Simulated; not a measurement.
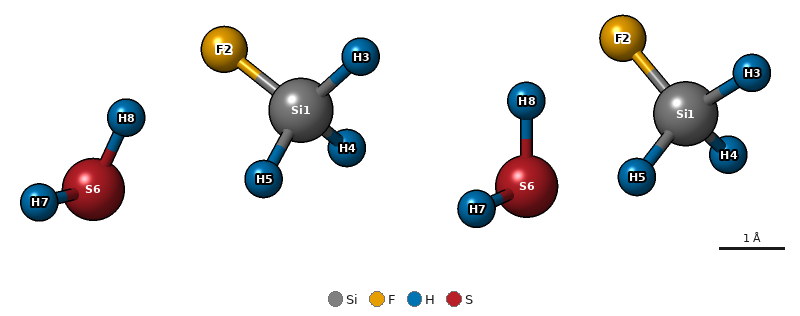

Two geometries of SiH5SF, drawn at one scale. One is the start of a relaxation, the other its converged end. A ball-and-stick model, seen at a tilt.

Theory: RKS PBE0/6-31G* in the program. Set-up: no spin polarisation; force threshold 0.03 eV/Å; at most 50 steps.

Which of the two is the end point?

Answer. The left one is the relaxed one. The run was meant to prepare an end point of a later path (reaction) calculation, from a guessed geometry; whether the relaxed structure still is that end point isn't judged here. H7 moves most after the best rigid fit: 0.65 Å. Largest moves by element: H 0.65 Å, S 0.59 Å, Si 0.28 Å, F 0.19 Å. Among the contacts that change: S6–H8 1.375 → 1.346 Å, Si1–F2 1.607 → 1.619 Å. After 12 accepted moves (13 points after the start) the energy has fallen by 0.081 eV. Largest force component: 0.63 eV/Å at the start, 0.028 eV/Å at the end. The line search rejected the trial step at point 2 of the run, counted from 0. The forces were under the threshold at step 4 (counted from 0), but the run went on from there. Cost: 52 s on 1 thread of AMD EPYC 7R43 64-Core Processor (Zen 3), on a shared host, peak memory 0.14 GiB.
